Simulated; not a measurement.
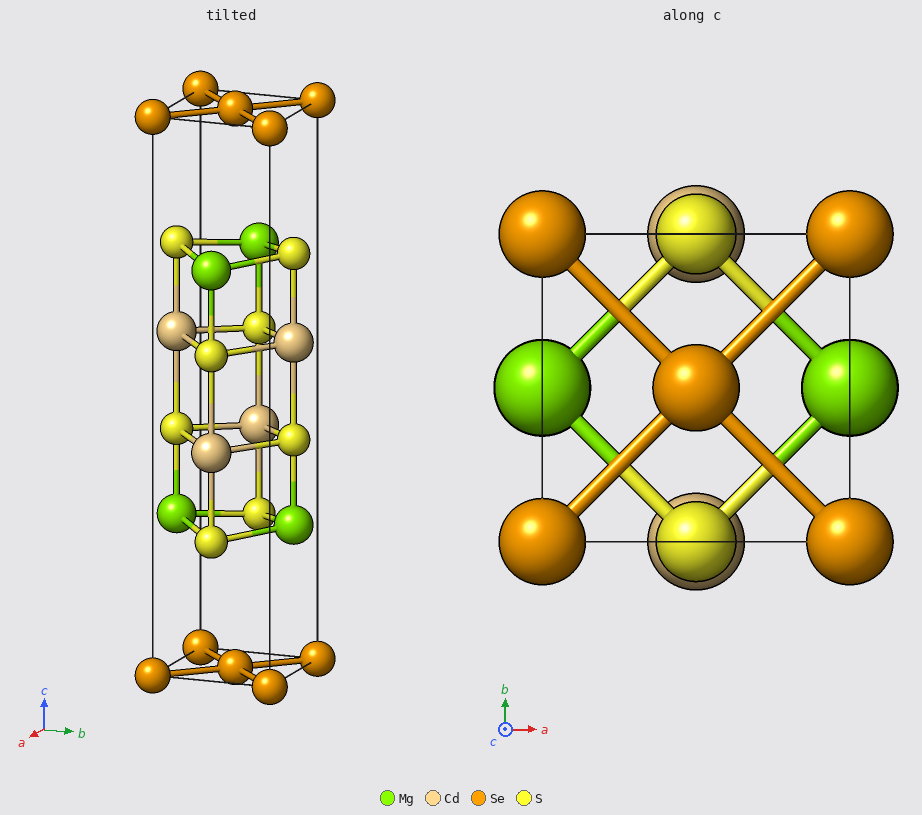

This ball-and-stick model is shown slightly off an axis and along the c axis. The parallelepiped is the conventional unit cell. Cell: a = 3.73 Å, b = 3.73 Å, c = 16.98 Å, α = 90.00°, β = 90.00°, γ = 90.00°.

The structure comes from a structure type filled with these elements by a generator (whether the compound takes this form wasn't checked). Earlier steps of the study may have refined or changed the cell and positions. A calculation with the program used it as input.

What structure is drawn here?

Answer. The material is MgCdSeS2. It belongs to space group P4/nmm (No. 129) and has a primitive tetragonal lattice. Atoms per cell: 10 (2 Mg, 2 Cd, 2 Se, 4 S). Mg is linked to five S in a distorted square pyramidal arrangement at about 2.6 Å. The coordination shell of Cd holds six S in a distorted octahedral arrangement at about 2.6 to 3.0 Å. Se bonds to four Se in a square planar arrangement at about 2.6 Å. S takes two kinds of site: 2c with five Cd and one Mg in a distorted octahedral arrangement (about 2.6 to 3.0 Å to Cd, 2.6 Å to Mg); 2c with four Mg and one Cd in a distorted square pyramidal arrangement (about 2.6 Å to Mg, 2.7 Å to Cd). The bonds build MgCdS2 and Se layers parallel to (001).

Method: DFT PBE, scalar-relativistic, plane waves, PAW; E_cut = 420 eV, k-point mesh 10×10×4, Gaussian smearing of 0.1 eV, no spin polarisation.

Predict the gap.

Answer. A metal: bands cross the Fermi level.

List the Bader charges.

Answer. Mg +1.66 e; Cd +0.91 e; Se -0.03 e; S -1.48 to -1.06 e.

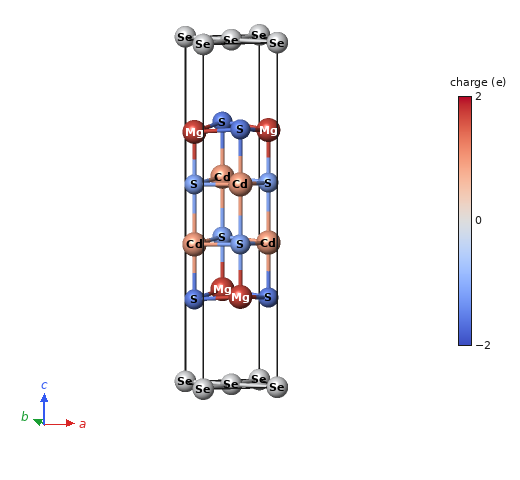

The atoms coloured by those charges. The run's cell of 10 atoms is drawn.

Do the forces and the stress vanish for this geometry?

Answer. Yes. All forces vanish to within 0.01 eV/Å. The pressure is 0.0 GPa, close to zero.

The PBE single point behind this (10 atoms in its input) needed 1.8 min (wall time) on one thread of AMD EPYC 9R45 (Zen 5), with a peak memory of 1.7 GiB. The command was `dft run input.yaml --threads 1 --pin off --max-ram 2560MiB --backend cpu --events-out ev --progress --plain --runs-dir out`. The host was shared with other jobs. The program was a development build.
